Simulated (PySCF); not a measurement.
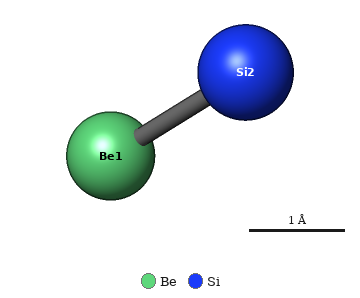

**Figure 1.** The structure as given in the input (ball-and-stick view, seen at an oblique angle; atoms are numbered from 1 in the order of the input). Sticks mark near contacts.

## Single-point calculation of BeSi (charge −1)

The run: single-point calculation of BeSi, charge −1, multiplicity 2. Method and program: UKS-hse06/def2-tzv2p, gradient (PySCF 2.14.0).

Input file
```python
from pyscf import gto, dft

mol = gto.M(
    atom='Be 0 0 0; Si 0 0 2.066',
    basis='def2-tzv2p',
    charge=-1,
    spin=1,
    verbose=4,
)
mf = dft.UKS(mol, xc='hse06')
mf.kernel()
g = mf.nuc_grad_method()
g.grid_response = True
g.kernel()
mf.dip_moment()
print('orbital energies (hartree):', [e[max(0, n-3):n+3].round(4) for e, n in zip(mf.mo_energy, mol.nelec)])
```

Machine: 1 CPU thread, shared host.

Command:
```bash
OMP_NUM_THREADS=1 python input.py
```

Output
```
KeyError: 'Basis set def2-tzv2p does not exist'

During handling of the above exception, another exception occurred:

pyscf.lib.exceptions.BasisNotFoundError: def2-tzv2p
```

Outcome

- outcome: refused by the program

Diagnosis

Some settings of this run were drawn to be unusual or wrong. The program refused the input: “def2-tzv2p”

Cost: the PySCF run behind this (2 atoms in its input) lasted 0.69 s of wall time on one thread of Arm Neoverse V1. The machine was shared with other jobs, which can slow a run.
